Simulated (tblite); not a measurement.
**Run report: C7H14Si, geometry relaxation**

The run: geometry relaxation of C7H14Si. Method and program: GFN2-xTB geometry optimisation, gas phase (tblite 0.8.0).

It belongs to a series of runs on one base structure; here: H on Si replaced by tBu.

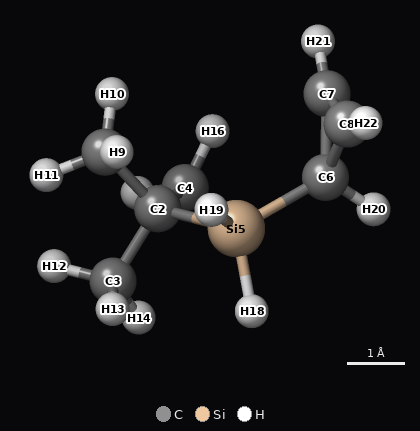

Fig. 1: The structure as given in the input (ball-and-stick view, seen at a tilt; atoms are numbered from 1 in the order of the input). Bond lengths as drawn: C–C 1.32 to 1.51 Å, C–H 1.09 to 1.12 Å, C–Si 1.85 to 1.86 Å and H–Si 1.47 to 1.49 Å.

**Summary**

| quantity | value |
| --- | --- |
| outcome | converged |
| total energy | −646.1209 eV |
| hardware | 1 CPU thread, shared host |
| wall time | 1.7 s |
| peak memory | 0.18 GiB |

**Input**
```
{"job": {"kind": "relax", "xc": "GFN2-xTB", "basis": "xTB"}, "charge": 0, "multiplicity": 1}
C     -1.126900    -1.053900     1.090700
C     -0.899400     0.129600     0.178600
C     -2.214300     0.377300    -0.523600
C     -0.524900     1.398000     0.875700
Si     0.330500    -0.348100    -1.122200
C      2.056000     0.270400    -0.794800
C      2.773800    -0.116500     0.440300
C      3.017000    -0.870900    -0.619900
H     -0.766400    -1.961900     0.559500
H     -0.588200    -1.001700     2.043200
H     -2.233500    -1.177800     1.190100
H     -3.040500     0.229200     0.217300
H     -2.295400    -0.356300    -1.340300
H     -2.256500     1.409900    -0.905400
H     -1.417600     1.791100     1.415000
H      0.355300     1.328500     1.550500
H     -0.293200     2.150800     0.094100
H     -0.122100     0.138400    -2.454500
H      0.329800    -1.815900    -1.251600
H      2.447700     1.136200    -1.389300
H      2.980900     0.062200     1.504300
H      3.477400    -1.699100    -1.159400
```

The first line tells a small driver script what to run in tblite; the rest is the geometry in Å.

Launch command:
```bash
OMP_NUM_THREADS=1 python <driver script> task.json out
```

**What the program printed**
```
step      E/eV     max force
  0    -645.25956    1.896
  1    -645.49243    0.876
  2    -645.57224    0.845
  3    -645.61256    1.423
  4    -645.66790    0.739
  5    -645.72934    0.653
  6    -645.75639    0.429
  7    -645.78356    0.349
  8    -645.80330    0.382
  9    -645.82199    0.415
 10    -645.83928    0.302
 11    -645.85639    0.289
 12    -645.87132    0.260
 13    -645.88335    0.259
 14    -645.89223    0.216
 15    -645.89989    0.224
 16    -645.90717    0.166
 17    -645.91355    0.212
 18    -645.91909    0.183
 19    -645.92441    0.198
 20    -645.93024    0.194
 21    -645.93698    0.224
 22    -645.94408    0.245
 23    -645.95062    0.166
 24    -645.95660    0.160
 25    -645.96305    0.190
 26    -645.97109    0.243
 27    -645.98024    0.243
 28    -645.98891    0.197
 29    -645.99682    0.188
 30    -646.00355    0.192
 31    -646.00859    0.240
 32    -646.01290    0.202
 33    -646.01776    0.155
 34    -646.02366    0.156
 35    -646.02660    0.163
 36    -646.03010    0.117
 37    -646.03223    0.107
 38    -646.03505    0.133
 39    -646.03895    0.189
 40    -646.04347    0.195
 41    -646.04785    0.158
 42    -646.05122    0.139
 43    -646.05436    0.119
 44    -646.05658    0.118
 45    -646.05938    0.121
 46    -646.06135    0.107
 47    -646.06342    0.130
 48    -646.06535    0.140
 49    -646.06714    0.096
 50    -646.06859    0.088
 51    -646.06971    0.078
 52    -646.07054    0.082
 53    -646.07113    0.064
 54    -646.07167    0.063
 55    -646.07230    0.059
 56    -646.07322    0.088
 57    -646.07387    0.069
 58    -646.07458    0.056
 59    -646.07520    0.063
 60    -646.07595    0.072
 61    -646.07682    0.071
 62    -646.07779    0.089
 63    -646.07871    0.080
 64    -646.07939    0.056
 65    -646.07983    0.055
 66    -646.08017    0.047
 67    -646.08056    0.053
 68    -646.08113    0.065
 69    -646.08191    0.088
 70    -646.08282    0.079
 71    -646.08362    0.067
 72    -646.08421    0.055
 73    -646.08463    0.057
 74    -646.08495    0.052
 75    -646.08521    0.035
 76    -646.08544    0.031
 77    -646.08569    0.034
 78    -646.08597    0.041
 79    -646.08617    0.031
 80    -646.08635    0.031
 81    -646.08656    0.034
 82    -646.08680    0.041
 83    -646.08711    0.049
 84    -646.08748    0.048
 85    -646.08790    0.040
 86    -646.08833    0.036
 87    -646.08868    0.035
 88    -646.08894    0.033
 89    -646.08919    0.037
 90    -646.08946    0.040
 91    -646.08975    0.038
 92    -646.09005    0.034
 93    -646.09032    0.042
 94    -646.09055    0.042
 95    -646.09075    0.038
 96    -646.09097    0.031
 97    -646.09118    0.026
 98    -646.09137    0.035
 99    -646.09155    0.033
100    -646.09177    0.038
101    -646.09207    0.047
102    -646.09241    0.044
103    -646.09271    0.039
104    -646.09297    0.045
105    -646.09325    0.051
106    -646.09367    0.114
107    -646.09428    0.074
108    -646.09521    0.055
109    -646.09550    0.054
110    -646.09593    0.052
111    -646.09646    0.053
112    -646.09701    0.067
113    -646.09744    0.051
114    -646.09773    0.038
115    -646.09796    0.038
116    -646.09822    0.032
117    -646.09849    0.041
118    -646.09874    0.030
119    -646.09895    0.027
120    -646.09916    0.028
121    -646.09935    0.029
122    -646.09955    0.038
123    -646.09973    0.037
124    -646.09990    0.023
125    -646.10001    0.018
126    -646.10010    0.023
127    -646.10021    0.025
128    -646.10038    0.029
129    -646.10059    0.031
130    -646.10084    0.042
131    -646.10113    0.041
132    -646.10147    0.037
133    -646.10183    0.038
134    -646.10214    0.051
135    -646.10234    0.036
136    -646.10251    0.031
137    -646.10265    0.026
138    -646.10280    0.030
139    -646.10291    0.033
140    -646.10301    0.029
141    -646.10311    0.024
142    -646.10324    0.027
143    -646.10338    0.029
144    -646.10350    0.027
145    -646.10358    0.051
146    -646.10370    0.022
147    -646.10385    0.020
148    -646.10401    0.031
149    -646.10415    0.036
150    -646.10433    0.024
151    -646.10454    0.026
152    -646.10474    0.025
153    -646.10484    0.026
154    -646.10490    0.041
155    -646.10502    0.027
156    -646.10515    0.019
157    -646.10525    0.024
158    -646.10533    0.021
159    -646.10540    0.016
160    -646.10547    0.019
161    -646.10559    0.022
162    -646.10574    0.034
163    -646.10593    0.040
164    -646.10613    0.034
165    -646.10634    0.048
166    -646.10656    0.040
167    -646.10681    0.060
168    -646.10720    0.058
169    -646.10774    0.042
170    -646.10814    0.037
171    -646.10865    0.056
172    -646.10919    0.047
173    -646.10968    0.057
174    -646.11001    0.079
175    -646.11038    0.069
176    -646.11076    0.035
177    -646.11107    0.040
178    -646.11133    0.047
179    -646.11160    0.049
180    -646.11199    0.037
181    -646.11238    0.041
182    -646.11278    0.050
183    -646.11303    0.057
184    -646.11335    0.048
185    -646.11360    0.041
186    -646.11401    0.044
187    -646.11421    0.032
188    -646.11461    0.034
189    -646.11492    0.037
190    -646.11509    0.029
191    -646.11523    0.030
192    -646.11539    0.030
193    -646.11556    0.031
194    -646.11573    0.033
195    -646.11593    0.036
196    -646.11638    0.045
197    -646.11668    0.048
198    -646.11741    0.052
199    -646.11800    0.048
200    -646.11848    0.039
201    -646.11880    0.037
202    -646.11905    0.025
203    -646.11920    0.089
204    -646.11943    0.036
205    -646.11962    0.034
206    -646.11985    0.031
207    -646.11997    0.029
208    -646.12012    0.027
209    -646.12024    0.031
210    -646.12035    0.030
211    -646.12044    0.040
212    -646.12052    0.036
213    -646.12058    0.030
214    -646.12064    0.026
215    -646.12069    0.018
216    -646.12074    0.016
217    -646.12078    0.011
218    -646.12081    0.012
219    -646.12083    0.015
220    -646.12085    0.015
221    -646.12088    0.013
222    -646.12090    0.010
```

**Trajectory as extended XYZ (Å, eV, eV/Å), 5 of the 223 frames kept, from step=0 to step=222**
```
22
Properties=species:S:1:pos:R:3:forces:R:3 step=0 energy=-645.25956
C    -1.1269   -1.0539    1.0907   -0.3760  -1.2180  -0.0140
C    -0.8994    0.1296    0.1786   -0.3310  -0.0830   0.2510
C    -2.2143    0.3773   -0.5236   -0.8440   0.0690  -0.1090
C    -0.5249    1.3980    0.8757    0.0370   1.4230   0.5210
Si    0.3305   -0.3481   -1.1222    0.3740   0.0340  -1.6000
C     2.0560    0.2704   -0.7948    0.0540   0.8340  -1.2710
C     2.7738   -0.1165    0.4403    1.2070  -1.4560   0.1350
C     3.0170   -0.8709   -0.6199    0.5690   0.2230   1.1940
H    -0.7664   -1.9619    0.5595   -0.3800   0.2870   0.6880
H    -0.5882   -1.0017    2.0432   -0.4250   0.0890  -0.1980
H    -2.2335   -1.1778    1.1901    1.0400  -0.1520   0.7090
H    -3.0405    0.2292    0.2173    0.3560   0.3280  -0.8710
H    -2.2954   -0.3563   -1.3403   -0.5080   0.4760   0.2780
H    -2.2565    1.4099   -0.9054   -0.1250  -0.5790  -0.1140
H    -1.4176    1.7911    1.4150    0.7610  -0.2230   0.0500
H     0.3553    1.3285    1.5505   -0.7180  -0.0580  -0.3770
H    -0.2932    2.1508    0.0941    0.0370  -0.2330   0.5260
H    -0.1221    0.1384   -2.4545    0.1840   0.0240   0.2130
H     0.3298   -1.8159   -1.2516    0.0990  -0.0010  -0.0370
H     2.4477    1.1362   -1.3893   -0.3670  -0.4830   0.5320
H     2.9809    0.0622    1.5043   -0.3120  -0.0630  -1.1470
H     3.4774   -1.6991   -1.1594   -0.3330   0.7620   0.6380
22
Properties=species:S:1:pos:R:3:forces:R:3 step=56 energy=-646.07322
C    -1.0863   -1.0280    1.0991    0.0040   0.0230  -0.0220
C    -0.9667    0.1101    0.0841    0.0070   0.0140  -0.0070
C    -2.3277    0.3091   -0.5837   -0.0060  -0.0180   0.0000
C    -0.5889    1.3925    0.8240    0.0060   0.0260   0.0160
Si    0.3543   -0.3026   -1.2508   -0.0580  -0.0150  -0.0650
C     2.1083    0.1955   -0.7593   -0.0170   0.0060   0.0030
C     2.7736   -0.2627    0.5179    0.0090  -0.0300   0.0140
C     3.1852   -0.8489   -0.5584   -0.0070  -0.0040   0.0110
H    -1.3826   -1.9516    0.6064    0.0160  -0.0150   0.0120
H    -0.1396   -1.1981    1.6073    0.0150  -0.0110   0.0040
H    -1.8394   -0.7895    1.8503    0.0040   0.0010   0.0200
H    -3.0780    0.6010    0.1510   -0.0020   0.0010   0.0110
H    -2.6594   -0.6114   -1.0575   -0.0030  -0.0310  -0.0270
H    -2.2791    1.0808   -1.3484   -0.0030   0.0290   0.0250
H    -1.3279    1.6247    1.5905   -0.0320   0.0210   0.0060
H     0.3778    1.2891    1.3094    0.0230   0.0000   0.0200
H    -0.5340    2.2341    0.1375   -0.0080   0.0170  -0.0200
H     0.0244    0.4390   -2.4793    0.0280  -0.0420   0.0260
H     0.3211   -1.7505   -1.5023   -0.0170   0.0110  -0.0250
H     2.4427    1.1575   -1.1488    0.0260   0.0210  -0.0270
H     2.8223   -0.1069    1.5668   -0.0130  -0.0230   0.0250
H     3.7896   -1.5640   -1.0574    0.0260   0.0190  -0.0010
22
Properties=species:S:1:pos:R:3:forces:R:3 step=111 energy=-646.09646
C    -0.9426   -0.9459    1.1282    0.0260   0.0300  -0.0040
C    -0.9552    0.1455    0.0551    0.0120   0.0360   0.0140
C    -2.3575    0.2167   -0.5486    0.0170  -0.0060  -0.0110
C    -0.6390    1.4914    0.7112    0.0020  -0.0010   0.0020
Si    0.3524   -0.2287   -1.3041   -0.0270  -0.0160   0.0430
C     2.0888    0.1524   -0.6619   -0.0150  -0.0100  -0.0130
C     2.6688   -0.5142    0.5662   -0.0090  -0.0030   0.0350
C     3.1564   -0.9144   -0.5620    0.0260  -0.0060  -0.0240
H    -1.2087   -1.9129    0.7046    0.0010   0.0280  -0.0020
H     0.0413   -1.0355    1.5850   -0.0190   0.0050  -0.0180
H    -1.6604   -0.7078    1.9135   -0.0070  -0.0250   0.0150
H    -3.0978    0.4197    0.2262    0.0060  -0.0030  -0.0130
H    -2.6186   -0.7226   -1.0300   -0.0070  -0.0130  -0.0180
H    -2.4172    1.0087   -1.2918   -0.0040  -0.0060  -0.0070
H    -1.3927    1.7432    1.4589    0.0190  -0.0070  -0.0150
H     0.3320    1.4624    1.2021   -0.0280   0.0220  -0.0110
H    -0.6217    2.2845   -0.0352   -0.0030  -0.0050   0.0430
H     0.1220    0.6265   -2.4769   -0.0260  -0.0140   0.0130
H     0.2420   -1.6450   -1.6756    0.0080  -0.0030  -0.0190
H     2.4433    1.1642   -0.8679    0.0220   0.0010   0.0030
H     2.6360   -0.5459    1.6278    0.0100  -0.0050  -0.0160
H     3.8180   -1.5230   -1.1265   -0.0070   0.0030   0.0040
22
Properties=species:S:1:pos:R:3:forces:R:3 step=166 energy=-646.10656
C    -0.8393   -0.7577    1.2337   -0.0100  -0.0140  -0.0040
C    -0.9595    0.2313    0.0736   -0.0180   0.0000  -0.0120
C    -2.3382    0.0708   -0.5671   -0.0100   0.0050  -0.0040
C    -0.8398    1.6528    0.6240    0.0080   0.0030  -0.0080
Si    0.4022   -0.1011   -1.2386   -0.0040   0.0090  -0.0050
C     2.1408    0.0505   -0.5152    0.0010   0.0110   0.0150
C     2.7009   -0.9368    0.4863   -0.0330  -0.0090  -0.0210
C     3.1719   -1.0390   -0.7130    0.0060   0.0050   0.0000
H    -0.9318   -1.7827    0.8784    0.0140   0.0070   0.0100
H     0.1202   -0.6524    1.7353   -0.0260   0.0020  -0.0050
H    -1.6273   -0.5816    1.9674    0.0130  -0.0050   0.0000
H    -3.1213    0.2318    0.1741   -0.0190   0.0020  -0.0130
H    -2.4641   -0.9265   -0.9842    0.0150   0.0090   0.0220
H    -2.4764    0.7920   -1.3702    0.0050  -0.0100   0.0050
H    -1.6090    1.8408    1.3740    0.0110  -0.0130   0.0050
H     0.1327    1.8058    1.0864    0.0030   0.0170   0.0150
H    -0.9610    2.3866   -0.1704    0.0210  -0.0040  -0.0070
H     0.2649    0.8820   -2.3223    0.0010   0.0010  -0.0060
H     0.2175   -1.4548   -1.7759   -0.0010  -0.0260   0.0080
H     2.5321    1.0679   -0.4524    0.0050   0.0020   0.0130
H     2.6638   -1.2591    1.4968    0.0050   0.0050   0.0220
H     3.8103   -1.5014   -1.4224    0.0140   0.0040  -0.0290
22
Properties=species:S:1:pos:R:3:forces:R:3 step=222 energy=-646.12090
C    -0.9073   -0.6614    1.3159    0.0040  -0.0030   0.0020
C    -0.9834    0.2469    0.0878    0.0060  -0.0010  -0.0010
C    -2.3473    0.0620   -0.5763    0.0030   0.0040  -0.0030
C    -0.8502    1.7012    0.5409   -0.0020  -0.0010   0.0010
Si    0.4064   -0.1985   -1.1589    0.0060  -0.0050  -0.0010
C     2.1055   -0.0170   -0.3574    0.0020  -0.0060   0.0070
C     2.8019   -1.1886    0.3018   -0.0010   0.0000  -0.0070
C     3.2887   -0.8269   -0.8398   -0.0030   0.0020   0.0090
H    -1.0024   -1.7071    1.0295    0.0030   0.0010   0.0030
H     0.0402   -0.5321    1.8347    0.0010   0.0000  -0.0050
H    -1.7109   -0.4276    2.0151    0.0020   0.0010   0.0010
H    -3.1496    0.3047    0.1210   -0.0040  -0.0030  -0.0020
H    -2.4815   -0.9663   -0.9053   -0.0010   0.0050   0.0050
H    -2.4450    0.7105   -1.4441    0.0020   0.0000  -0.0060
H    -1.6472    1.9579    1.2393   -0.0050   0.0030   0.0020
H     0.1018    1.8673    1.0407   -0.0040  -0.0010  -0.0050
H    -0.9138    2.3788   -0.3083    0.0040  -0.0040   0.0030
H     0.3075    0.6920   -2.3247   -0.0020   0.0030   0.0020
H     0.2390   -1.5921   -1.5928   -0.0040   0.0030   0.0000
H     2.3416    0.9686    0.0497   -0.0020  -0.0050  -0.0020
H     2.8026   -1.8192    1.1561    0.0030   0.0040  -0.0030
H     3.9930   -0.9336   -1.6265   -0.0070   0.0020   0.0010
```

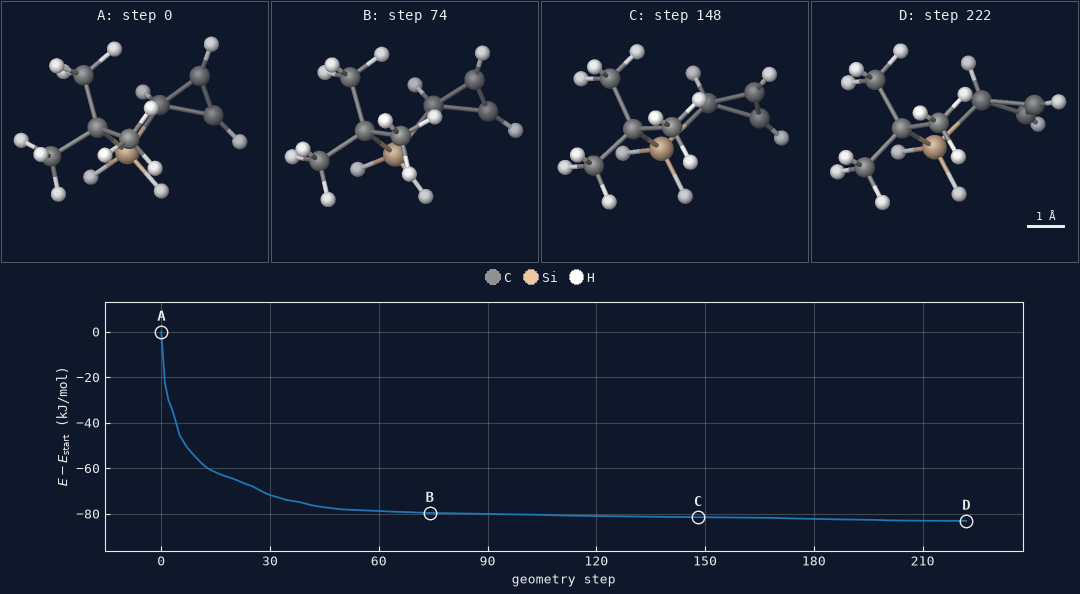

Fig. 2: Frames of the relaxation (ball-and-stick view, seen at a tilt) above the curves, on which the letters mark them (steps are counted from 0).

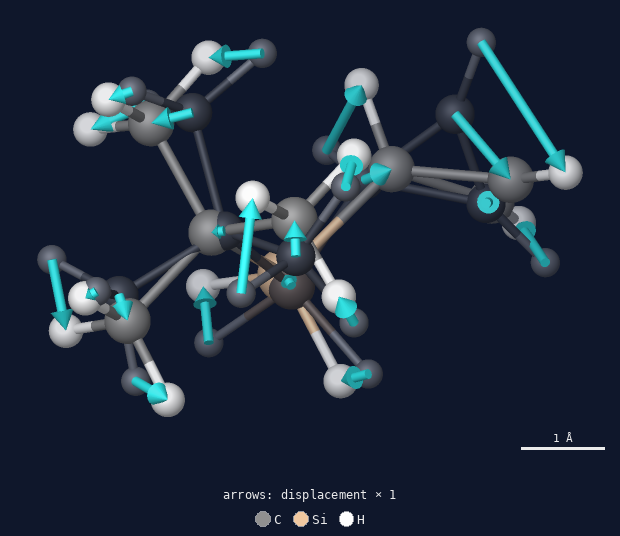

Fig. 3: Start (faint) and end (solid) with the displacements as teal arrows, at true length (ball-and-stick view, seen at a tilt). The two geometries are laid on each other by the best rigid fit. H21 moves most after the best rigid fit: 1.94 Å. By element the largest moves are H 1.94 Å, C 1.07 Å, Si 0.21 Å. Distances before and after: C2–Si5 1.853 → 1.919 Å, C7–H21 1.099 → 1.062 Å, C2–C4 1.495 → 1.529 Å, C6–C7 1.480 → 1.514 Å. Among the angles that change: Si5–C6–C8 111.2° → 121.1°, H10–C1–H11 114.5° → 108.1°, C1–C2–C4 114.9° → 108.8°. The energy falls by 83.1 kJ/mol in 222 geometry steps. The largest force component goes from 1.6 to 0.009 eV/Å. (Atoms are counted from 1 in the order of the input.)

Hardware used: one thread of Arm Neoverse V2. The machine was shared with other jobs.
